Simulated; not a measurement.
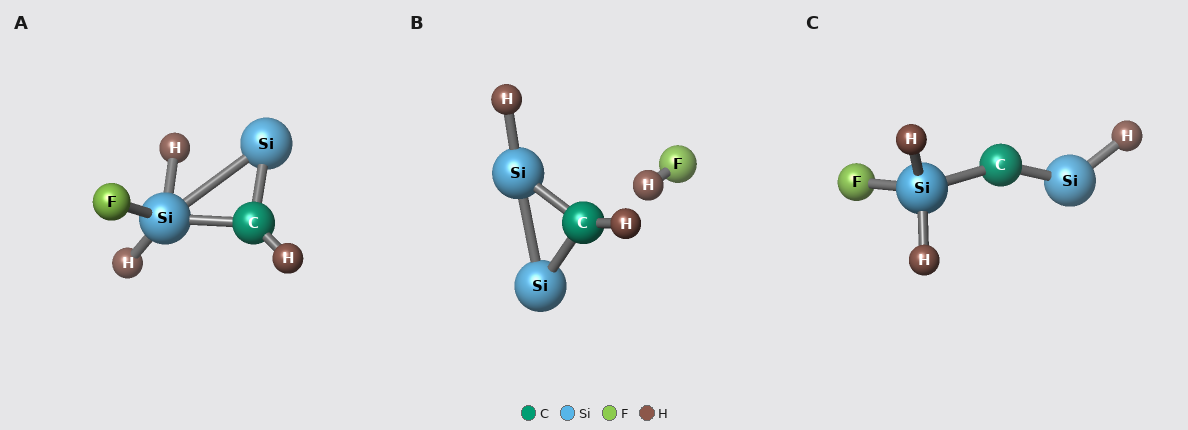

3 stationary structures of one formula. Geometries: PBE0-D4/def2-TZVP. Electronic energies: RHF-CCSD(T) (frozen core)/def2-TZVPP, without zero-point energy. No frequency run is at hand to confirm each as a minimum. Each is one conformer, not always the lowest.

Question: Rank them by energy, lowest first.

Answer: A is lowest (C1); C lies 160.7 kJ/mol above it (C1), B lies 254.9 kJ/mol above it (C1).

Time and hardware: 3 timed runs behind this (CCSD(T)/def2-TZVPP; inputs of 7 atoms) needed 25 to 30 s of wall time each, on 2 threads of Intel Xeon Platinum 8488C. The hosts were shared, and the program was a development build.
